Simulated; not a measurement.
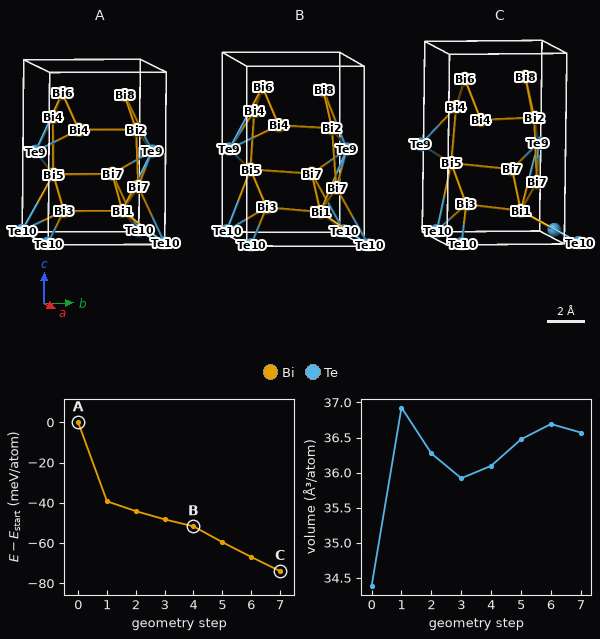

Frames of a relaxation of a crystal of Bi$_{4}$Te (a generated structure, set up in P1) (coarse preliminary run), marked on the history of the run. Style: ball-and-stick. Shown: the cell of the calculation, slightly off an axis.

Computed with an electronic-structure code, DFT PBE, scalar-relativistic, plane waves, PAW. Settings: plane-wave cutoff 420 eV; k-point mesh 4 × 4 × 2; occupations gaussian; smearing width 0.2 eV; no spin polarisation; cell and atoms relaxed; force threshold 0.025 eV/Å; at most 60 steps.

What happens along the run?

The run was cut off at its time limit before the relaxation converged, so the last structure is only a point on the way. After 7 geometry steps the energy has fallen by 73.9 meV per atom. The largest force component goes from 0.88 to 0.13 eV/Å. Pressure: 3.04 GPa at the start and −0.08 GPa at the end. The atom that moves furthest relative to the cell is Te10 (0.83 Å along +b). By element the largest moves are Te 0.83 Å, Bi 0.31 Å. The volume changes by +6.4 %, with a 5.510 → 5.275 Å (−4.3 %), b 6.597 → 6.634 Å (+0.6 %), c 9.473 → 10.458 Å (+10.4 %), α 92.0° → 91.2°, β 88.1° → 89.2°. Near-neighbour distances that change, for instance: Bi2–Te10 3.587 → 4.382 Å, Bi6–Te9 3.492 → 4.278 Å, Bi4–Te9 3.580 → 4.215 Å, Bi7–Te10 3.500 → 4.117 Å. Among the angles between lasting bonds that change: Bi3–Te10–Bi6 126.7° → 151.4°, Bi2–Te9–Bi7 127.6° → 150.7°, Bi4–Bi6–Te10 158.2° → 171.3°. The space group stays P1 (No. 1). The run took 9.6 min on 1 thread of Arm Neoverse V1, with other jobs on the host, peak memory 0.83 GiB. From step 0 to 4: Bi3 moves most (0.28 Å), volume +5.0 %, energy −51.7 meV per atom. From step 4 to 7: Te10 moves most (0.58 Å), volume +1.3 %, energy −22.2 meV per atom.
